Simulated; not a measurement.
# Lu3N2: from a guess to a relaxed structure, part 2 of 2

The task: take a trial cell of Lu3N2 to zero force and stress.

DFT PBE, scalar-relativistic, plane waves, PAW.

## Step 5: Full relaxation

The end of the coarse run is made exact in the group found at a tolerance of 0.06 Å and reduced to its primitive cell.

input.yaml reads:

```yaml
crystal:
  lattice:
    - [6.2126306256, 0.0, 0.0]
    - [-3.1063153128, 5.3802959461, 0.0]
    - [0.0, 0.0, 3.4542964077]
  atoms:
    - { symbol: Lu, position: [0.3326175639, 0.0, 0.0] }
    - { symbol: Lu, position: [0.0, 0.3326175639, 0.0] }
    - { symbol: Lu, position: [0.6673824361, 0.6673824361, 0.0] }
    - { symbol: "N", position: [0.0, 0.0, 0.0] }
    - { symbol: "N", position: [0.0, 0.0, 0.5] }
basis:
  ecutwfc: 420
kpoints:
  mp_grid: { grid: [6, 6, 12] }
hamiltonian:
  xc: pbe
scf:
  occupations: { method: gaussian, width: 0.1 }
output:
  forces: true
  stress: true
  eigenvalues: true
  write_density: true
  write_potential: true
  elf: true
  volumetric_format: npy
relax:
  adjacent_minimum: "off"
  f_tol: 0.01
  max_steps: 80
  cell: { stress_tol: 0.05 }
```

Run with:

```bash
> dft run input.yaml --threads 1 --pin off --max-ram 2560MiB --backend cpu --events-out ev --progress --plain --runs-dir out
```

Standard output:

```text
Warning: RAYON_NUM_THREADS=1 ignored (pool sized by the plan → 1); use --threads N
Engine: dft, x86_64-unknown-linux-gnu
Pseudopotentials: kind: paw
Pseudopotential: Lu, paw, valence charge 25, recommended cutoff 420 eV (normal), Lu.paw
Pseudopotential: N, paw, valence charge 5, recommended cutoff 420 eV (normal), N.paw
Functional definition: PBE
  parameter kappa = 0.804
  parameter beta = 0.06672455060314922
  exchange = pbe_x(kappa = kappa, mu = beta*pi^2/3)
  correlation = pbe_c(beta = beta)
Crystal: 5 atoms, lattice volume = 115.463 Å³
Basis set: ecut = 420 eV, 2237 PW (Γ), exchange–correlation on 90×90×48 points (8 copies of the dense FFT grid, shifted against one another)
Bands: 51, of which v1, the nominal top of the filled ones, is band 43 counted from 1 (42 counted from 0)
Symmetry: 12 space group operations
Space group: P-62m (ITA 189), of the structure as read, at distance tolerance 4.9e-5 Å
k-points: 49 of 432 (time reversal used)
Non-local potential: Lu, projectors of the file, l = 0: 3, l = 1: 2, l = 2: 2, l = 3: 3
Non-local potential: N, projectors of the file, l = 0: 2, l = 1: 2, l = 2: 1
PAW form: soft (Blöchl's): semilocal exchange-correlation on the pseudo side does not see the compensation charge
PAW one-centre angular grid: Lu, 590 points (default); XC on 64 Gauss nodes
PAW one-centre angular grid: N, 110 points (default); XC on 64 Gauss nodes
Initial density: superposition of atomic densities (neutral atoms: chi_scale 0, normalization atom), corrected by the library's trained network
Initial wavefunctions: pseudopotential atomic-orbital guess
Functional: x = pbe(κ = 0.804, μ = 0.2195149727645171), c = pbe(β = 0.06672455060314922)
SCF iter   1: F=—  HF=-44963.478628 eV  |F-HF|=—  |Δ(HF+E_count)|=         —  Δρ=6.49e-3  dr2=7.03e-2  ethr=1.77e-3  ⟨swp⟩=7.5  Hψ=10957  notcnv=0
preconditioner: auto → Kerker (q_TF=auto, 2.593 Å⁻¹)  [metal: Δε(μ)=0.046 eV  Ē_g=12.371 eV  σ=0.100 eV  W_gap=0.25  n_scr=32 (ndim 8)  ℏωp=30.7 eV  f_vac=0.000  D(μ)=2.71/eV (n_scr^D=14)]
SCF iter   2: F=—  HF=-44963.461254 eV  |F-HF|=—  |Δ(HF+E_count)|=   1.74e-2  Δρ=4.04e-3  dr2=2.05e-2  ethr=8.27e-5  ⟨swp⟩=2.6  Hψ=5226  notcnv=0  defer=19
SCF iter   3: F=—  HF=-44963.459160 eV  |F-HF|=—  |Δ(HF+E_count)|=   2.09e-3  Δρ=1.91e-3  dr2=9.44e-3  ethr=2.41e-5  ⟨swp⟩=2.1  Hψ=3952  notcnv=0  defer=19
SCF iter   4: F=—  HF=-44963.458503 eV  |F-HF|=—  |Δ(HF+E_count)|=   6.57e-4  Δρ=1.05e-3  dr2=1.44e-3  ethr=1.11e-5  ⟨swp⟩=2.5  Hψ=4550  notcnv=0  defer=19
SCF iter   5: F=—  HF=-44963.457974 eV  |F-HF|=—  |Δ(HF+E_count)|=   5.29e-4  Δρ=6.74e-4  dr2=4.91e-4  ethr=1.70e-6  ⟨swp⟩=3.1  Hψ=6220  notcnv=0  defer=26
SCF iter   6: F=—  HF=-44963.457865 eV  |F-HF|=—  |Δ(HF+E_count)|=   1.09e-4  Δρ=3.20e-4  dr2=1.89e-4  ethr=5.77e-7  ⟨swp⟩=2.2  Hψ=4525  notcnv=0  defer=55
SCF iter   7: F=—  HF=-44963.457827 eV  |F-HF|=—  |Δ(HF+E_count)|=   3.73e-5  Δρ=1.53e-4  dr2=2.37e-5  ethr=2.22e-7  ⟨swp⟩=2.0  Hψ=3994  notcnv=0  defer=57
SCF iter   8: F=—  HF=-44963.457721 eV  |F-HF|=—  |Δ(HF+E_count)|=   1.06e-4  Δρ=6.54e-5  dr2=4.60e-6  ethr=2.79e-8  ⟨swp⟩=2.1  Hψ=4461  notcnv=0  defer=58
SCF iter   9: F=—  HF=-44963.457721 eV  |F-HF|=—  |Δ(HF+E_count)|=   1.40e-7  Δρ=2.82e-5  dr2=7.80e-7  ethr=5.42e-9  ⟨swp⟩=2.1  Hψ=4267  notcnv=0  defer=58
SCF iter  10: F=—  HF=-44963.457721 eV  |F-HF|=—  |Δ(HF+E_count)|=   2.98e-8  Δρ=1.85e-5  dr2=1.93e-7  ethr=9.17e-10  ⟨swp⟩=2.3  Hψ=4576  notcnv=0  defer=58
SCF iter  11: F=-44963.457721 eV  HF=-44963.457721 eV  |F-HF|=7.28e-10  |Δ(HF+E_count)|=   1.21e-8  Δρ=3.67e-6  dr2=8.33e-9  ethr=1.18e-10  ⟨swp⟩=19.4  Hψ=27823  notcnv=0
SCF 1 converged in 11 iterations: F = -44963.457721 eV  dr2 = 8.33e-9
relax step   1: F+E_penalty+E_count = -44963.45772116 eV  Δ(F+E_penalty+E_count) = +0.000e0 eV  max|allowed force component| = 1.845e-1 eV/Å  Δτ_max = 0.0000 Å  P = +0.670 GPa  Ω = 115.463 Å³  (11 SCF iters, dr2 threshold 1.00e-7 eV, accepted)
[... from here on, the SCF cycles and remarks between the steps are left out ...]
relax step   2: F+E_penalty+E_count = -44963.46373602 eV  Δ(F+E_penalty+E_count) = -6.015e-3 eV  max|allowed force component| = 1.227e-1 eV/Å  Δτ_max = 0.0382 Å  P = -0.048 GPa  Ω = 119.890 Å³  energy of the carried Pulay correction = -5.545e-3 eV  (10 SCF iters, dr2 threshold 5.00e-7 eV, accepted)
relax step   3: F+E_penalty+E_count = -44963.47613366 eV  Δ(F+E_penalty+E_count) = -1.240e-2 eV  max|allowed force component| = 3.703e-2 eV/Å  Δτ_max = 0.0183 Å  P = +0.168 GPa  Ω = 118.311 Å³  energy of the carried Pulay correction = -3.591e-3 eV  (9 SCF iters, dr2 threshold 5.00e-7 eV, accepted)
relax step   4: F+E_penalty+E_count = -44963.47625964 eV  Δ(F+E_penalty+E_count) = -1.260e-4 eV  max|allowed force component| = 2.668e-2 eV/Å  Δτ_max = 0.0010 Å  P = +0.119 GPa  Ω = 118.361 Å³  energy of the carried Pulay correction = -3.653e-3 eV  (5 SCF iters, dr2 threshold 1.94e-7 eV, accepted)
relax step   5: F+E_penalty+E_count = -44963.47613584 eV  Δ(F+E_penalty+E_count) = +1.238e-4 eV  max|allowed force component| = 9.973e-5 eV/Å  Δτ_max = 0.0006 Å  P = -0.000 GPa  Ω = 118.526 Å³  energy of the carried Pulay correction = -3.859e-3 eV  (7 SCF iters, dr2 threshold 4.45e-8 eV, accepted)
relax step   6: F+E_penalty+E_count = -44963.48032489 eV  Δ(F+E_penalty+E_count) = -4.189e-3 eV  max|allowed force component| = 6.622e-4 eV/Å  Δτ_max = 0.0000 Å  P = +0.048 GPa  Ω = 118.526 Å³  stress off target by 5.23e-2 GPa  SCF on the basis re-selected at this cell (its energy is not comparable with the rows above)  (9 SCF iters)
relax step   7: F+E_penalty+E_count = -44963.48016561 eV  Δ(F+E_penalty+E_count) = +1.593e-4 eV  max|allowed force component| = 1.650e-4 eV/Å  Δτ_max = 0.0007 Å  P = +0.002 GPa  Ω = 118.671 Å³  energy of the carried Pulay correction = -1.813e-4 eV  (8 SCF iters, dr2 threshold 6.84e-9 eV, accepted)
relax step   8: F+E_penalty+E_count = -44963.48035293 eV  Δ(F+E_penalty+E_count) = -1.873e-4 eV  max|allowed force component| = 1.890e-4 eV/Å  Δτ_max = 0.0000 Å  P = +0.003 GPa  Ω = 118.671 Å³  stress off target by 4.04e-3 GPa  SCF on the basis re-selected at this cell (its energy is not comparable with the rows above)  (6 SCF iters)
basis re-selected at this cell: Δ(F+E_penalty+E_count) = -1.873e-4 eV, ΔP = +0.001 GPa vs the last step (what re-selecting the basis moved, of the pressure what is left beyond the Pulay correction that the steps carried, after the strain that the cell walked since its last selection, with what the two solves' SCF thresholds leave and, on support functions, any second-order correction that the steps lacked; it is no measure of the basis error at this ecutwfc). This SCF's stress stands 4.04e-3 GPa from its target on what of the cell is left free (relax.cell.stress_tol is 5.00e-2 GPa) and its largest allowed force component is 1.89e-4 eV/Å (relax.f_tol is 1.00e-2 eV/Å): within both
SCF converged after 6 iterations
Free energy (F): -44963.480353 eV
Harris-Foulkes:  -44963.480353 eV  (|F-HF|=0.00e0)
Internal energy: -44963.462891 eV  (E = F + TS)
E sigma→0 (E₀):  -44963.471622 eV
Entropy (-TS):   -0.017462 eV (-3.492 meV/atom)
Fermi energy:    10.879520 eV
--- Per-component energies (eV) ---
  E_band       = -225.637653
  E_kinetic    = 1507.026057
  E_local      = -22761.371574  (includes V_loc(G=0)·N_el)
  E_nonlocal   = 1823.486060
  E_hartree    = 9553.225034
  E_xc         = -771.279191
  E_vxc        = -922.981127  (∫ρ·V_xc dr)
  E_paw        = -22375.450278  (= ΣΔE_a)
  E_vpaw       = 1021.752754  (= ΣTr[D̂ρ^β])
  E_aug_tail   = 0.000296  (compensation charges beyond the density's cutoff)
  E_ewald      = -11939.099293
  E_smearing   = -0.017462  (= −TS)
  E_closure    = 0.000000  (closes the sum)
  Σ components = -44963.480353   (vs F -44963.480353, Δ=0.00e0)
--- Forces (eV/Å), atoms counted from 1 ---
  atom   1  Lu     0.00018904    -0.00000000     0.00000000
  atom   2  Lu    -0.00009452     0.00016371     0.00000000
  atom   3  Lu    -0.00009452    -0.00016371    -0.00000000
  atom   4  N      0.00000000    -0.00000000    -0.00000000
  atom   5  N     -0.00000000    -0.00000000     0.00000000
  max |Σ_I F_I| component: 3.04e-17 eV/Å
--- Stress (GPa, compression-positive) ---
        0.004043      -0.000000       0.000000
        0.000000       0.004043       0.000000
        0.000000       0.000000       0.000777
  P = ⅓ Tr σ = 0.0030 GPa (0.030 kbar)
--- Band table (eV; the first three rows and the last of 49) ---
  k-point 0: bands = ["-45.6330", "-45.6188", "-45.6188", "-16.6405", "-16.4394", "-16.4394", "-16.4315", "-16.2457", "-16.2278", "-16.2278", "-16.2067", "-16.2067", "-6.2613", "1.3239", "2.8128", "4.9874", "4.9874", "5.5808", "5.5808", "5.5810", "5.6049", "5.6075", "5.6135", "5.6135", "5.6344", "5.6344", "5.6520", "5.6520", "5.6576", "5.6627", "5.6627", "5.7029", "5.7102", "5.7102", "5.7876", "5.8150", "6.0373", "6.0373", "6.7188", "9.4251", "9.4251", "10.5499", "10.5499", "10.6019", "11.6663", "13.0558", "13.0558", "14.1204", "14.1204", "14.2146", "14.2146"]
[... 3 lines left out ...]
--- Relaxed structure (6 steps of the walk, 6 accepted, 2 SCFs on fresh bases) ---
  F+E_penalty+E_count = -44963.48035293 eV   max|allowed force component| = 1.890e-4 eV/Å   (the final SCF, on the basis selected at the relaxed cell)
  cell:  # Å, volume = 118.6706 Å³
    - [6.239555164190552, -9.964080889958398e-19, -3.685758237896397e-34]
    - [-3.119777582095276, 5.403613280503401, -1.7037433990807434e-34]
    - [-2.049325351543043e-34, -2.277028168381159e-34, 3.5196958492647377]
  atoms:
    - { symbol: Lu, position: [0.32954148068260364, 3.236616268966092e-19, -1.0691058840368783e-50] }
    - { symbol: Lu, position: [2.7755575615628914e-17, 0.3295414806826037, 8.018294130276587e-51] }
    - { symbol: Lu, position: [0.6704585193173964, 0.6704585193173964, 0.0] }
    - { symbol: N, position: [4.186648483925066e-19, 2.5793725748256554e-19, -9.273015376718553e-69] }
    - { symbol: N, position: [4.1866484839250686e-19, 2.579372574825655e-19, 0.5000000000000001] }
```

Run time: 9.8 min. Hardware: 1 thread of Intel Xeon at 2.50GHz (Skylake/Cascade Lake), shared host; peak memory 0.53 GiB.

Step by step:

| step | energy from step 1 (eV/cell) | largest force component (eV/Å) | pressure (GPa) | volume (Å³) |
| --- | --- | --- | --- | --- |
| 1 | 0.0000 | 0.1845 | 0.67 | 115.46 |
| 2 | -0.0060 | 0.1227 | -0.05 | 119.89 |
| 3 | -0.0184 | 0.0370 | 0.17 | 118.31 |
| 4 | -0.0185 | 0.0267 | 0.12 | 118.36 |
| 5 | -0.0184 | 0.0001 | 0.00 | 118.53 |
| 6 | -0.0226 | 0.0007 | 0.05 | 118.53 |
| 7 | -0.0224 | 0.0002 | 0.00 | 118.67 |
| 8 | -0.0226 | 0.0002 | 0.00 | 118.67 |

Step 1 is the start. Steps 6, 8 each repeat the geometry before them on a plane-wave basis chosen anew, so the energy can jump there without any move.

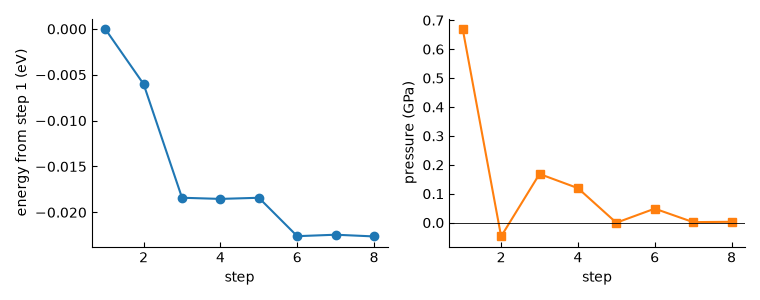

Energy and pressure along the relaxation.

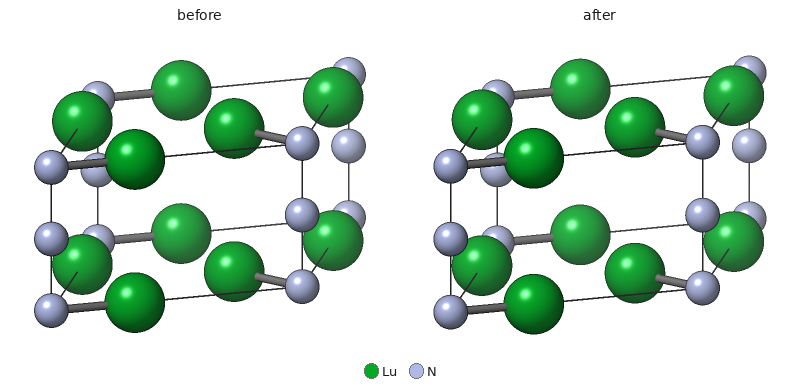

Before and after, at one scale. The change is too small to see at this scale.

|  | before | after | change |
| --- | --- | --- | --- |
| a (Å) | 6.213 | 6.240 | +0.4 % |
| b (Å) | 6.213 | 6.240 | +0.4 % |
| c (Å) | 3.454 | 3.520 | +1.9 % |
| volume (Å³/atom) | 23.09 | 23.73 | +2.8 % |
| shortest distance (Å) | 1.727 | 1.760 | +1.9 % |
| space group (0.01 Å) | P-62m | P-62m | same |

The run keeps the 12 symmetry operations of the start, so it could not have lowered the symmetry.

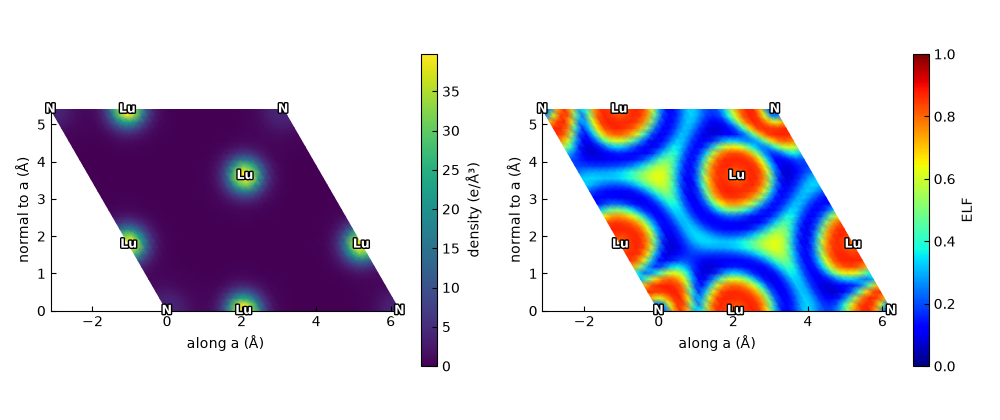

Density (left) and ELF (right) in a lattice plane of the grid's cell (edges 6.24 and 6.24 Å, at 0.000 of the third edge), which holds Lu and N. Only atoms in the plane are labelled; the density scale stops at 39.75 e/Å³. Both are smooth fields of the valence electrons: close to the nuclei they are not physical.

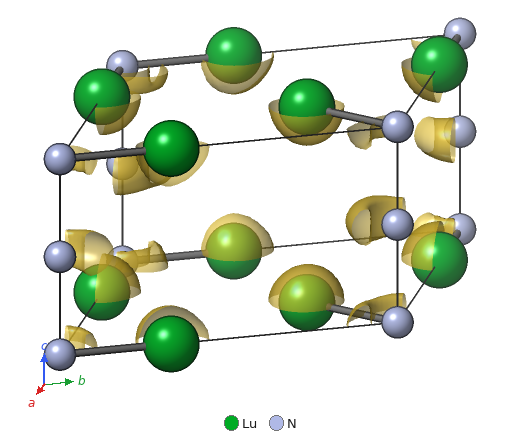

Surface of ELF = 0.81, drawn in one cell.

Maxima of ELF outside the ion cores: 0.89 beside N, off the lines to its neighbours, 0.7 Å from N; 0.87 in the shell around N, 0.6 Å from N; 0.63 between the atoms, 2.0 Å from Lu.

## Step 6: Summary of results

What follows sums up all 2 parts. Changes of volume or cell count from the first structure of part 1.

| quantity | value |
| --- | --- |
| symmetry at the end (tolerance 0.05 Å) | space group P-62m (No. 189) |
| conventional cell | a = 6.240 Å, b = 6.240 Å, c = 3.520 Å, α = 90.00°, β = 90.00°, γ = 120.00° |
| volume | 23.73 Å³/atom |
| energy over the elements (uncorrected; H, N, O, F and Cl as molecules) | +0.37 eV/atom |
| gap on the mesh | none (metal) |

In words: The space group P-62m (No. 189) is kept, and the volume per atom grows by 25.8 % from the first guess. The formation energy is positive, so the separate elements lie lower. No finished test with a distortion of lower symmetry is shown, so the end may be a saddle point. Spin-orbit coupling is left out for Lu. The final runs have no spin polarisation, so no magnetic state was tried and one may lie lower. Where forces pass 15 eV/Å atoms stand far too close, the PAW spheres overlap strongly and those numbers are rough.
